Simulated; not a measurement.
# A thicker film of SrGeO3 (001), SrO faces from two thinner ones

In a field along its normal an insulating film takes a dipole p. Written as a length, p/(ε₀AE), it should grow by 1 − 1/ε for each ångström added.

Set-up. Plane waves with PAW datasets (the program's set soft_2), PBE; perovskite films relaxed at a bulk in-plane lattice constant near the measured one, then held in weak fields of both signs with a dipole correction (A is the cell's area, E the outer field).

```
    run  distance between the outer atoms (Å)  p/(ε₀AE) (Å)
2 units                                 7.784         8.415
3 units                                11.682        11.542
5 units                                19.472             ?
```

**Question.** What value belongs in the row marked “?”, and how far can the other rows tell?

Two rows fix a line: slope = (11.542 − 8.415) / (11.682 − 7.784) = 0.8022, intercept 2.1707. That slope means ε = 1/(1 − 0.8022) = 5.06. At 19.472 it gives 0.8022 × 19.472 + 2.1707 = 17.791 Å, beyond the rows fitted. Rounding of the rows alone allows about ±0.005 Å there; two rows can't show whether the line holds.

The run itself gives 17.851 Å: a miss of +0.060 Å, or 0.3 % of the value. The length is met to within 1 %, though ε is more sensitive than the length: the two thickest films give ε = 5.26.

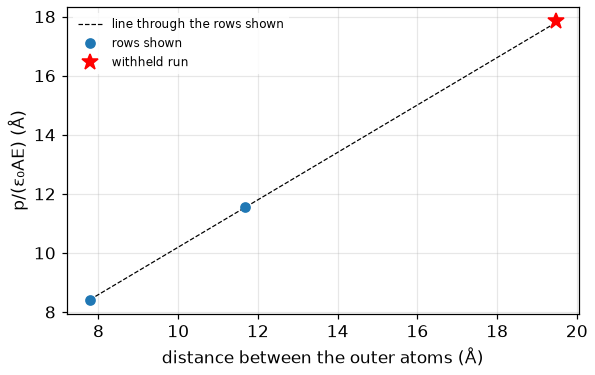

The fit and the withheld run.

Caveats: This is the electronic response alone. A unit is one step of the cut along the normal (a plane, a pair of planes or a cell), and the layers relax along it, away from their bulk spacing where the functional's lattice constant differs from the one held.

Wall times in the study that this comes from, which may hold more runs than are used here (PBE), all on 4 threads of Arm Neoverse V1, shared host:

| run | formula | atoms | k-mesh | cutoff | runs | wall time |
| --- | --- | --- | --- | --- | --- | --- |
| relaxation of atoms | Sr3Ge2O7 | 12 | 10×10×1 | 420 eV | 3 | 73 s to 2 min each |
| SCF | Sr3Ge2O7 | 12 | 10×10×1 | 420 eV | 2 | 27 s each |
| relaxation of atoms | Sr4Ge3O10 | 17 | 10×10×1 | 420 eV | 1 | 4.1 min |
| SCF | Sr4Ge3O10 | 17 | 10×10×1 | 420 eV | 2 | 49 to 50 s each |
| relaxation of atoms and DOS | Sr6Ge5O16 | 27 | 10×10×1 | 420 eV | 1 | 10 min |
| SCF | Sr6Ge5O16 | 27 | 10×10×1 | 420 eV | 2 | 2.1 min each |
| relaxation of atoms | Sr6Ge5O16 | 27 | 10×10×1 | 420 eV | 2 | 6.8 min each |
| SCF and bands | SrGeO3 | 5 | 8×8×8 | 420 eV | 1 | 2 s |
| align-bands (post-processing) | Sr6Ge5O16 | 27 | – | – | 1 | 4.9 s |

[Logs are printed without paths, hosts, clocks, repeated set-up lines and the standing remarks that a program may print on its own settings, such as how far it seeks lower states.]
